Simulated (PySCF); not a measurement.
# C₆H₇Cl₃SZr (SMILES CS[c-]12->[Zr+]345([Cl])([Cl])([Cl])<-[cH]([cH]->3[cH]->41)[cH]->52): what the fields show

```yaml
atoms:
  - { symbol: Zr, position_ang: [0.1346, 0.1491, -1.7004] }
  - { symbol: C, position_ang: [-0.3305, -0.5926, 0.6191] }
  - { symbol: S, position_ang: [-1.9263, -0.1996, 1.2164] }
  - { symbol: C, position_ang: [-1.6649, 1.4420, 1.9094] }
  - { symbol: C, position_ang: [0.8623, 0.1798, 0.6708] }
  - { symbol: C, position_ang: [1.8657, -0.5188, -0.0483] }
  - { symbol: C, position_ang: [1.3019, -1.7144, -0.5449] }
  - { symbol: C, position_ang: [-0.0560, -1.7620, -0.1436] }
  - { symbol: H, position_ang: [-2.6442, 1.7591, 2.2918] }
  - { symbol: H, position_ang: [-1.3376, 2.1470, 1.1315] }
  - { symbol: H, position_ang: [-0.9481, 1.4139, 2.7421] }
  - { symbol: H, position_ang: [0.9829, 1.1456, 1.1558] }
  - { symbol: H, position_ang: [2.8867, -0.1762, -0.2123] }
  - { symbol: H, position_ang: [1.8111, -2.4549, -1.1608] }
  - { symbol: H, position_ang: [-0.7739, -2.5441, -0.3849] }
  - { symbol: Cl, position_ang: [1.8089, 0.1387, -3.3534] }
  - { symbol: Cl, position_ang: [-0.3108, 2.4562, -1.3516] }
  - { symbol: Cl, position_ang: [-1.7180, -0.8519, -2.7588] }
```

Geometry: PBE0-D3(BJ)/def2-SVP; core potentials replace the inner electrons of Zr.

Level of theory: B3LYP/def2-SVPD, SCF density, gas phase, scalar-relativistic core potentials on the heavy atoms (PySCF).

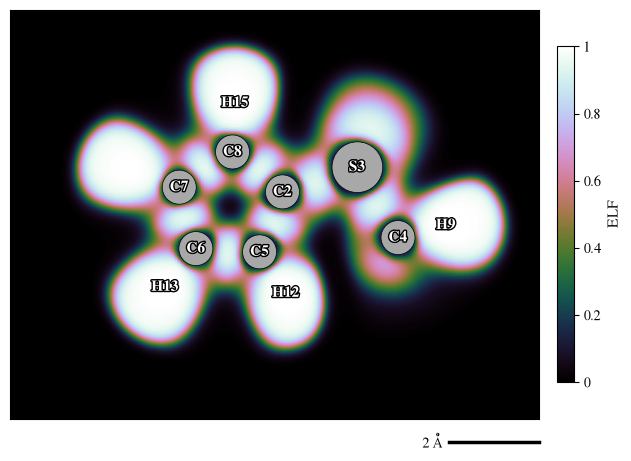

Figure 1. ELF on the plane of atoms C2, S3 and C4. Grey discs cover the atomic cores.

> What does the map show?

The section cuts through C, S and H sites. C–C (1.41 Å): the ELF peaks at about 0.95 between the atoms; a covalent bond. C–S (1.75 Å): the ELF peaks at about 0.95 between the atoms: a shared electron pair. C–H (1.09 Å): the ELF climbs to about 1 towards the hydrogen, as it does in any bond to H (an ordinary covalent bond to hydrogen). C–S (1.80 Å): the ELF peaks at about 0.95 between the atoms; a shared electron pair. The ELF also peaks beside S3, away from the bonds: lone-pair regions.

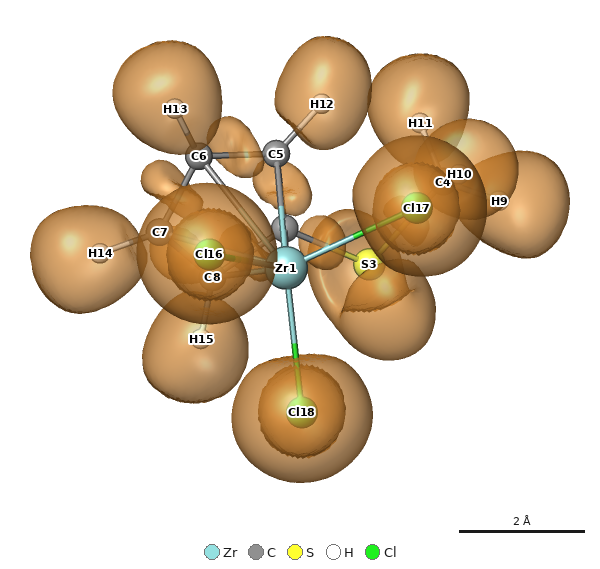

Figure 2. Isosurface of the electron localisation function at 0.8 (orange), seen at an oblique angle. Only the valence region is drawn (cores and ρ < 0.01 e/Å³ removed).

> Where are the electrons localised?

The surface consists of five regions between bonded C–C atoms (shared pairs), two regions between bonded C–S atoms (shared pairs), seven regions around hydrogen nuclei, one lobe on S, pointing away from the bonds (lone pairs, which may merge into one lobe) and three regions wrapped around Cl (the valence shell of each).

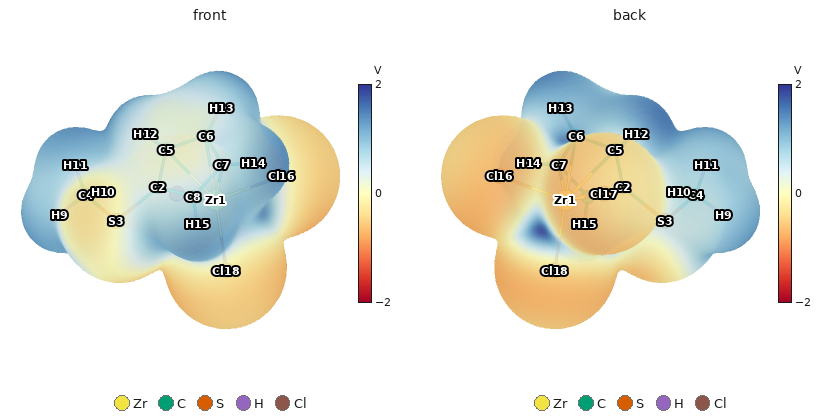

Figure 3. The electrostatic potential painted on the density surface at 0.002 e/bohr³, seen from the front and from behind; the colour scale runs from red (negative) to blue (positive).

> Where is the surface potential most negative and most positive?

The most negative region (about −0.7 V, or −16 kcal/mol for a unit charge) lies over Cl16 and Cl18, the most positive (about +1.5 V, or +35 kcal/mol for a unit charge) over Zr1 and H12.

Cost: the TDDFT B3LYP/def2-SVPD run behind this (18 atoms in its input) needed 3.8 min on one thread of Arm Neoverse V2, with a peak memory of 1.6 GiB. The host was shared with other jobs, which can slow a run.
